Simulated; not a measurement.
# HfO2, the end x = 0 of the tetragonal HfO2 with Si on Hf sites line (96 atoms): relaxation and levels of theory

Which bonds does the relaxation leave, and how do the Kohn-Sham gap, forces and pressure change with k-mesh and functional?

Calculated with an electronic-structure code: Kohn-Sham DFT, PBE, PAW (set soft_2), plane waves; cutoff 420 eV, k-mesh 2×2×2, fermi-dirac smearing of 0.025 eV.

**The cell**

The cell holds 96 atoms: 32 Hf and 64 O. Cell: a = 10.154 Å, b = 10.154 Å, c = 10.460 Å, α = 90.0°, β = 90.0°, γ = 90.0°. It derives from HfO2 (tetragonal HfO2 with Si on Hf sites), repeated 2×2×2. Tetragonal HfO2 with Si on Hf sites: 96 atoms, 0 of 32 Hf sites given to Si at random, cell and internal coordinates interpolated linearly between the end members (Vegard's rule); not relaxed, displaced by a Gaussian of 0.02 Å. Lattice constants are starting values near those of PBE.

Cell and atoms were relaxed with PBE. The walk converged after 5 steps by the program's count, with a largest force component of 0.00141 eV/Å; it began at an r.m.s. force component of 0.37 eV/Å. The edges went from 10.154, 10.154, 10.460 to 10.195, 10.195, 10.529 Å, and the volume from 11.234 to 11.399 Å³ an atom (+1.5 %).

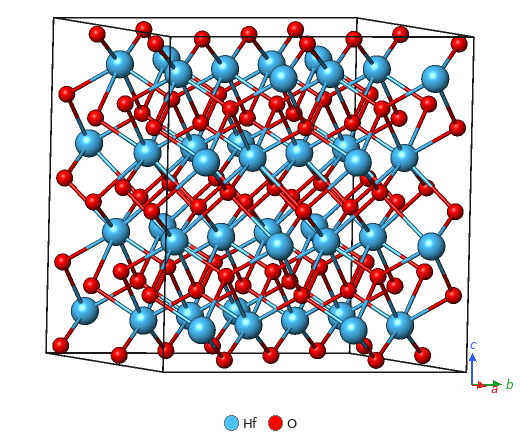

The relaxed cell. Some periodic images of atoms are drawn too.

The input of the reference single point:

```yaml
crystal:
  lattice:
    - [10.19486, 6.0e-05, 0.00452]
    - [6.0e-05, 10.19488, 0.0013]
    - [0.00466, 0.00134, 10.5289]
  atoms:
    - { symbol: Hf, position: [0.25033, 0.37466, 0.1252] }
    - { symbol: Hf, position: [0.24933, 0.12535, 0.37524] }
    - { symbol: O, position: [0.1253, 0.99961, 0.02862] }
    - { symbol: O, position: [0.12496, 0.99985, 0.27863] }
    [... 90 atom lines left out ...]
    - { symbol: O, position: [0.62508, 0.74956, 0.97186] }
    - { symbol: O, position: [0.62534, 0.75075, 0.72184] }
kpoints:
  mp_grid: { grid: [2, 2, 2] }
hamiltonian:
  xc: pbe
scf:
  occupations: { method: fermi_dirac, width: 0.025 }
output:
  forces: true
  stress: true
  populations: true
  dos:
    method: { smearing: { sigma: 0.08 } }
    de: 0.05
    projected: { site_lists: { Hf: [Hf], O: [O] } }
  eigenvalues: true
  write_density: true
  write_potential: true
  volumetric_format: npy
```

**Bonds after relaxation**

Bonds by pair of elements; cutoffs follow the first minimum of g(r), held within bounds set by covalent radii, and pairs that aren't listed don't count as bonded:

```csv
pair A-B,cutoff (Å),bonds,mean length (Å),spread (Å),shortest (Å),B about A,A about B
O-Hf,2.82,256,2.25,0.175,2.07,4,8
```

How many atoms have how many bonded neighbours:

```csv
element,mean,4,8
Hf,8,0,32
O,4,64,0
```

**Levels of theory**

Single points at the relaxed geometry:

```
functional  k-mesh  Kohn-Sham gap (eV)  pressure (GPa)  r.m.s. force component (eV/Å)  SCF cycles   time
       PBE   2×2×2               4.671            0.00                          0.001           8   12 s
       PBE   3×3×2               4.671            0.00                          0.001           8   14 s
       PBE   1×1×1               4.661            0.13                          0.024           8  3.9 s
     HSE06   1×1×1               6.306           -5.79                          0.041          23   73 s
    r2SCAN   2×2×2               5.205           -5.82                          0.038           9   14 s
    PBEsol   2×2×2               4.551           -7.49                          0.023          10  8.5 s
```

The gap is that between the highest filled and lowest empty Kohn-Sham level on the run's k-points. Cutoffs: 420 eV for PBE, HSE06 and PBEsol; 500 eV for r2SCAN.

**Findings**

The Kohn-Sham gap is 4.67 eV with PBE on the 2×2×2 mesh and 4.67 eV on 3×3×2. On the 1×1×1 mesh HSE06 changes the gap by +1.64 eV against PBE. Carrying that shift over to the 3×3×2 mesh gives 4.67 + 1.64 = 6.32 eV, an estimate that takes the shift to be alike at all k-points. On the reference's mesh the gap changes with r2SCAN by +0.53 eV and PBEsol by -0.12 eV. Against the reference the pressure changes with r2SCAN by -5.8 GPa and PBEsol by -7.5 GPa; a negative change means a smaller volume than PBE would take. The denser mesh moves the energy by -0.0 meV/atom and the pressure by -0.00 GPa.

Limits: All single points share the geometry relaxed with PBE. Spin–orbit coupling is left out, which matters for the levels of the heavy elements. In some runs the program notes that the exchange threshold is loose for the stress and the SCF threshold is loose for the stress.

Wall times in the study that this comes from, which may hold more runs than are used here (HfO2, 96 atoms), all on 1 × NVIDIA H100 80GB HBM3 with 5 threads of AMD EPYC 7R13 (Zen 3), shared host:

| run | level | k-mesh | cutoff | wall time |
| --- | --- | --- | --- | --- |
| SCF | PBE | 2×2×2 | 420 eV | 4.5 s |
| cell relaxation | PBE | 2×2×2 | 420 eV | 30 s |
| SCF and DOS | PBE | 2×2×2 | 420 eV | 12 s |
| SCF and DOS | PBE | 3×3×2 | 420 eV | 14 s |
| SCF and DOS | PBE | 1×1×1 | 420 eV | 3.9 s |
| SCF and DOS | HSE06 | 1×1×1 | 420 eV | 73 s |
| SCF and DOS | r2SCAN | 2×2×2 | 500 eV | 14 s |
| SCF and DOS | PBEsol | 2×2×2 | 420 eV | 8.5 s |

[Logs are printed without paths, hosts, clocks, repeated set-up lines and the standing remarks that a program may print on its own settings, such as how far it seeks lower states.]

[Hosts, paths, dates, database ids (printed as entryN), source tags and the programs' standing remarks are cut or masked in the printed files.]
